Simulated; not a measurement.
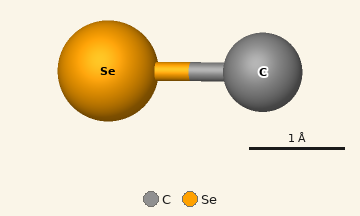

The input geometry (ball-and-stick view, seen at a tilt).

CSe: geometry relaxation

The run: geometry relaxation of CSe, SMILES [C][Se]. Method and program: PBE/def2-SVP, RKS.

The geometry comes from this level: PBE0-D4/def2-TZVP. Figures and captions count atoms from 1; the log counts them from 0 in places.

The input:
```yaml
crystal:
  periodic: [false, false, false]
  atoms:
    - symbol: C
      position_ang: [0.000000, 0.000000, -0.008520]
    - symbol: Se
      position_ang: [-0.000000, -0.000000, 1.662780]
basis:
  gaussian:
    orbitals: def2-SVP
hamiltonian:
  xc: {name: PBE}
relax:
  f_tol: 0.002
output: {orbitals: {seedname: orbitals}}
```

Run on 1 thread of Arm Neoverse V1, 24 GiB of memory available, shared host.

Launch command:
```bash
dft run job.yaml --threads 1 --pin off --max-ram 3480MiB --events-out events.jsonl --progress --plain --runs-dir runs
```

The program's output:
```
The last accepted step is kept in runs//last_step.txt (removed where the run ends without a failure and the disk answers)
Functional definition: PBE
  name "PBE"
  parameter kappa = 0.804
  parameter beta = 0.06672455060314922
  exchange = pbe_x(kappa = kappa, mu = beta*pi^2/3)
  correlation = pbe_c(beta = beta)
504 factors; their error is unknown
mean field evaluation 1: about -66354.3726 eV, gradient 6.1e1 eV
mean field evaluation 2: about -66310.1046 eV, gradient 1.1e2 eV
mean field evaluation 4: about -66363.8880 eV, gradient 5.8e0 eV
mean field evaluation 8: about -66363.8730 eV, gradient 9.0e-2 eV
mean field -66363.87306092 eV, -2438.8273519399 hartree, gradient 5.9e-5 eV, S^2 0.000000; 0 other end points of the search recorded, 0 dependent functions left out
the calculation of the forces begins
reference -66363.87307780 eV, -2438.8273525602 hartree; 20, 20 occupied and 26, 26 virtual orbitals, 504 factors
relax step   1: F+E_penalty+E_count = -66363.87306092 eV  Δ(F+E_penalty+E_count) = +0.000e0 eV  max|allowed force component| = 9.543e-1 eV/Å  Δτ_max = 0.0000 Å  (25 SCF iters, accepted)
these checks for a lower state are left out or cut short: starts, cluster_reference, orbital_swaps, neighbouring_geometries, increment
504 factors; their error is unknown
mean field evaluation 16: about -66363.9824 eV, gradient 9.1e-1 eV
mean field -66363.88204463 eV, -2438.8276820851 hartree, gradient 8.3e-6 eV, S^2 0.000000; 0 other end points of the search recorded, 0 dependent functions left out
the calculation of the forces begins
reference -66363.88206149 eV, -2438.8276827049 hartree; 20, 20 occupied and 26, 26 virtual orbitals, 504 factors
relax step   2: F+E_penalty+E_count = -66363.88204463 eV  Δ(F+E_penalty+E_count) = -8.984e-3 eV  max|allowed force component| = 3.372e-1 eV/Å  Δτ_max = 0.0070 Å  (26 SCF iters, accepted)
these checks for a lower state are left out or cut short: starts, cluster_reference, orbital_swaps, neighbouring_geometries, increment
504 factors; their error is unknown
mean field -66363.88339964 eV, -2438.8277318811 hartree, gradient 9.2e-6 eV, S^2 0.000000; 0 other end points of the search recorded, 0 dependent functions left out
the calculation of the forces begins
reference -66363.88341650 eV, -2438.8277325007 hartree; 20, 20 occupied and 26, 26 virtual orbitals, 504 factors
relax step   3: F+E_penalty+E_count = -66363.88339964 eV  Δ(F+E_penalty+E_count) = -1.355e-3 eV  max|allowed force component| = 1.070e-2 eV/Å  Δτ_max = 0.0039 Å  (27 SCF iters, accepted)
these checks for a lower state are left out or cut short: starts, cluster_reference, orbital_swaps, neighbouring_geometries, increment
504 factors; their error is unknown
mean field evaluation 32: about -66363.9849 eV, gradient 7.7e-2 eV
mean field -66363.88340103 eV, -2438.8277319321 hartree, gradient 1.1e-5 eV, S^2 0.000000; 0 other end points of the search recorded, 0 dependent functions left out
the calculation of the forces begins
reference -66363.88341789 eV, -2438.8277325516 hartree; 20, 20 occupied and 26, 26 virtual orbitals, 504 factors
relax step   4: F+E_penalty+E_count = -66363.88340103 eV  Δ(F+E_penalty+E_count) = -1.385e-6 eV  max|allowed force component| = 1.208e-3 eV/Å  Δτ_max = 0.0001 Å  (17 SCF iters, accepted)
```

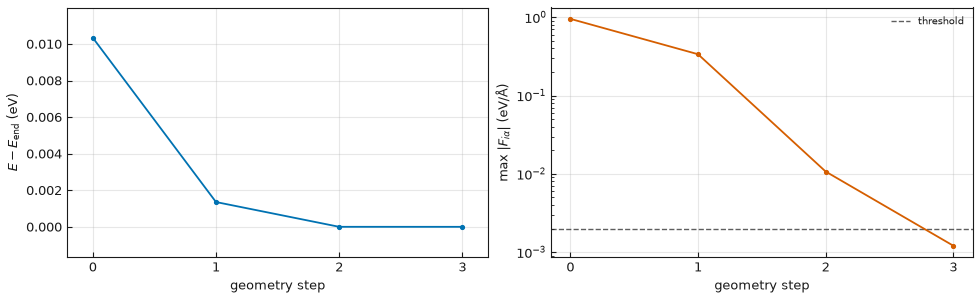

Progress of the relaxation, step by step (the first geometry is step 0 here and step 1 in the log). After 3 geometry steps the energy has fallen by 0.010 eV. Largest force component: 0.95 eV/Å at the start, 0.0012 eV/Å at the end. The largest moves after the best rigid fit, 0.011 Å, are those of C1 and Se2. Largest moves by element: Se 0.011 Å, C 0.011 Å. Among the contacts that change: C1–Se2 1.671 → 1.693 Å. (Atoms are counted from 1 in the order of the input.)

```
504 factors; their error is unknown
mean field -66363.88340103 eV, -2438.8277319321 hartree, gradient 1.1e-5 eV, S^2 0.000000; 1 other end points of the search recorded, 0 dependent functions left out
the calculation of the forces begins
reference -66363.88341789 eV, -2438.8277325516 hartree; 20, 20 occupied and 26, 26 virtual orbitals, 504 factors
Total energy: -66363.88341789 eV, -2438.8277325516 hartree
Atom 0 at     0.000000     0.000000    -0.019579 Å, force    -0.000000     0.000000     0.001208 eV/Å
Atom 1 at    -0.000000    -0.000000     1.673839 Å, force     0.000000    -0.000000    -0.001208 eV/Å
Dipole moment:    -0.000000    -0.000000     0.440068 e Å
```

Trajectory as extended XYZ (Å, eV, eV/Å), 4 frames, from step=1 to step=4:
```
2
Properties=species:S:1:pos:R:3:forces:R:3 step=1 energy=-66363.87306
C     0.0000    0.0000   -0.0085    0.0000   0.0000  -0.9543
Se    0.0000    0.0000    1.6628    0.0000   0.0000   0.9543
2
Properties=species:S:1:pos:R:3:forces:R:3 step=2 energy=-66363.88205
C     0.0000    0.0000   -0.0155    0.0000   0.0000  -0.3372
Se    0.0000    0.0000    1.6698    0.0000   0.0000   0.3372
2
Properties=species:S:1:pos:R:3:forces:R:3 step=3 energy=-66363.88340
C     0.0000    0.0000   -0.0194    0.0000   0.0000  -0.0107
Se    0.0000    0.0000    1.6737    0.0000   0.0000   0.0107
2
Properties=species:S:1:pos:R:3:forces:R:3 step=4 energy=-66363.88340
C     0.0000    0.0000   -0.0196    0.0000   0.0000   0.0012
Se    0.0000    0.0000    1.6738    0.0000   0.0000  -0.0012
```

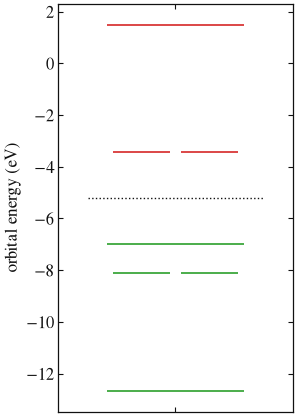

Orbital energies near the frontier; the dotted line parts filled from empty levels, and levels within 0.02 eV of each other stand side by side. Highest filled −7.00 eV, lowest empty −3.41 eV, 3.59 eV apart.

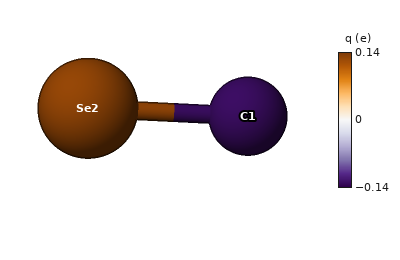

Mulliken charges, as the colour of each atom (ball-and-stick view, seen at a tilt; atoms are numbered from 1 in the order of the input). By element: C −0.13 and Se +0.13 e.

Key numbers:

| quantity | value |
| --- | --- |
| outcome | converged |
| total energy | −2438.827733 hartree |
| basis functions | 46 |
| largest force | 0.001 eV/Å |
| SCF solution under orbital rotations | stable |
| HOMO | −7.00 eV |
| LUMO | −3.41 eV |
| dipole moment | 2.11 D |
| wall time | 3.3 s |
| peak memory | 0.088 GiB |
